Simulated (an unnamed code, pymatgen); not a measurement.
**Diffraction from Ca2Cu2Rh with vacancies on the Cu site 2**

Space group Immm (no. 71), a = 4.4909 Å, b = 5.0315 Å, c = 8.8664 Å.

```csv
site,atom,x,y,z
2a,Rh,0,0,0
4h,Cu,1/2,0.2519,0
4j,Ca,1/2,0,0.6923
```

The structure is made up (other elements in a known structure type) and was relaxed with DFT (PBE) in that symmetry; it need not be stable.

The pattern is calculated, not measured: kinematic powder X-ray diffraction, neutral independent atoms without anomalous dispersion, Lorentz-polarisation factor of an unpolarised beam without monochromator (pymatgen; isotropic B of 1.02 Å² (Rh), 1.05 Å² (Cu) and 1.21 Å² (Ca)).

Radiation: Co Kα (mean) X-rays, λ = 1.79026 Å; lines of intensity 0.1 or more. Sites are counted in the order of the table. The series: vacancies on the Cu site 2. At x = 0.3 the mixed sites hold 0.7 Cu (multiplicity 4), and the other members scale with x.

The cell is held, so positions stay and only intensities move (strongest line of each pattern = 100).

| 2θ (°) | hkl | x = 0 | 0.02 | 0.15 | 0.3 |
| --- | --- | --- | --- | --- | --- |
| 23.30 | 002 | 87.9 | 87.0 | 80.5 | 65.0 |
| 23.61 | 011 | 28.8 | 29.4 | 33.9 | 36.5 |
| 25.82 | 101 | <0.1 | <0.1 | 1.9 | 8.5 |
| 30.99 | 110 | 1.3 | 1.3 | 1.4 | 1.5 |
| 39.13 | 112 | 80.3 | 81.9 | 93.8 | 100.0 |
| 41.13 | 013 | 38.0 | 38.8 | 44.6 | 47.8 |
| 41.69 | 020 | 1.5 | 1.7 | 3.4 | 6.1 |
| 42.52 | 103 | 12.4 | 12.0 | 9.4 | 5.8 |
| 46.99 | 200 | 42.6 | 42.8 | 43.8 | 40.7 |
| 47.64 | 004 | 24.7 | 24.7 | 24.4 | 21.7 |
| 48.30 | 022 | 6.5 | 6.2 | 4.6 | 2.5 |
| 49.69 | 121 | 100.0 | 100.0 | 100.0 | 90.1 |
| 53.09 | 202 | 18.2 | 18.0 | 16.7 | 13.6 |
| 53.24 | 211 | 6.1 | 6.3 | 7.2 | 7.8 |
| 57.92 | 114 | 7.9 | 8.0 | 9.2 | 9.7 |
| 61.06 | 123 | 20.4 | 20.1 | 18.5 | 14.8 |
| 64.19 | 213 | 17.8 | 18.2 | 20.9 | 22.5 |
| 64.60 | 220 | 0.7 | 0.8 | 1.6 | 2.9 |
| 64.72 | 015 | 0.2 | 0.2 | 0.3 | 0.3 |

Among lines that reach an intensity of 2 and stay in both lists, at x = 0.3 020 rises most in proportion (1.5 to 6.1) and 022 falls most (6.5 to 2.5). Each list is scaled to its own strongest line, so a change of that line moves all others; ratios of lines are what counts.

The same ends with neutrons of λ = 2.41 Å (isotropic B of 0.22 Å² (Rh), 0.26 Å² (Cu) and 0.25 Å² (Ca)), 2θ from 10° to 90°, the lines of either list (24 at most); a dash means under 0.1:

```csv
2θ (°),hkl,x = 0,0.3
31.55,002,31.8,22.0
31.97,011,1.7,2.7
35.01,101,9.9,1.0
42.16,110,2.0,3.2
53.59,112,41.5,62.4
56.44,013,21.9,33.4
57.24,020,-,1.7
58.43,103,33.6,27.9
64.91,200,42.3,46.2
65.86,004,22.1,21.1
66.83,022,23.6,18.6
68.89,121,100.0,100.0
73.96,202,15.3,10.6
74.19,211,0.8,1.3
81.36,114,3.3,4.8
86.29,123,21.2,13.3
```

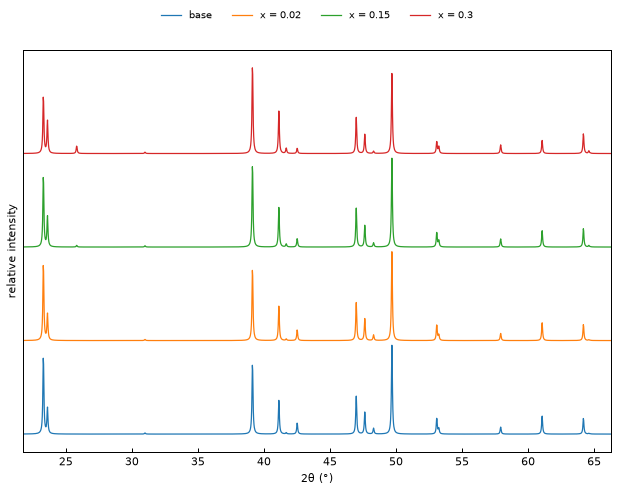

The series, stacked from the base upward.

Wall times in the study that this comes from, which may hold more runs than are used here (Ca2Cu2Rh), all on 4 threads of Arm Neoverse V2, shared host:

| program | run | level | atoms | k-mesh | cutoff | runs | wall time |
| --- | --- | --- | --- | --- | --- | --- | --- |
| pymatgen | X-ray powder pattern | – | – | – | – | 2 | 1.1 s each |
| pymatgen | neutron powder pattern | – | – | – | – | 1 | 1.1 s |
| unnamed code | cell relaxation | PBE, spin-polarised | 5 | 8×8×8 | 420 eV | 1 | 82 s |

[Logs are printed without paths, hosts, clocks, repeated set-up lines and the standing remarks that a program may print on its own settings, such as how far it seeks lower states.]

[A formula made up here can match a known compound.]
